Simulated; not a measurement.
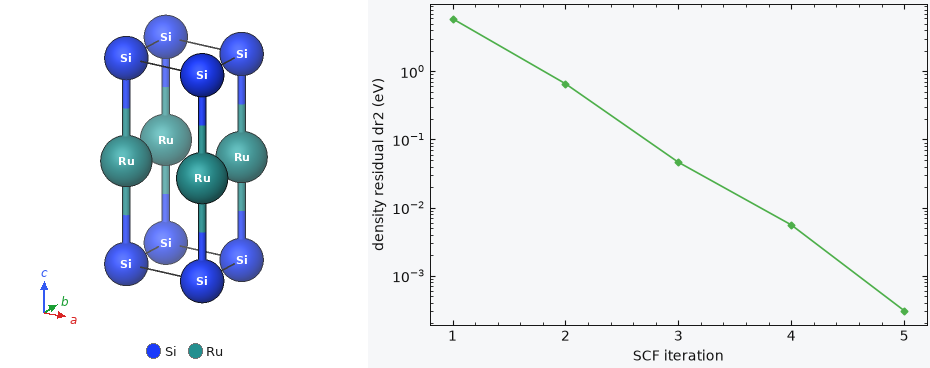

Beside the plot: the structure in its conventional cell.

The plot shows the SCF iterations of a calculation: density residual dr2.

SiRu (2 atoms in the cell), run with an electronic-structure code.

```
crystal:
  lattice:
    - [2.6877352904, 0.0, 0.0]
    - [-1.3438676452, 2.3276470402, 0.0]
    - [0.0, 0.0, 4.8106770246]
  atoms:
    - { symbol: Si, position: [0.0, 0.0, 0.0] }
    - { symbol: Ru, position: [0.0, 0.0, 0.5] }
basis:
  ecutwfc: 420
kpoints:
  mp_grid: { grid: [36, 36, 18] }
hamiltonian:
  xc: pbe
  pseudopotentials: { kind: paw_fr }
scf:
  occupations: { method: gaussian, width: 0.1 }
  mixing: { algorithm: anderson, beta: 0.3, ndim: 4 }
output:
  forces: true
  eigenvalues: true
  stress: true
magnetization:
  noncollinear: true
  spin_orbit: true
```

Command:
```bash
dft run input.yaml --threads 1 --pin off --max-ram 2560MiB --backend cpu --events-out ev --progress --plain --runs-dir out
```

**Did the calculation converge?**

It was still iterating, at step 5, when the time limit ended it. The residual is still falling at the last step (down to 3 × 10⁻⁴).

**What is the residual at the start and at the end?**

It starts near 6 and ends near 3 × 10⁻⁴ eV.

Cost: the run behind this (2 atoms in its input) was stopped at its time limit after 47 s of wall time on one thread of Intel Xeon Platinum 8488C (Sapphire Rapids), with a peak memory of 1.7 GiB. The host was shared, so the time is rough. The program was a development build.
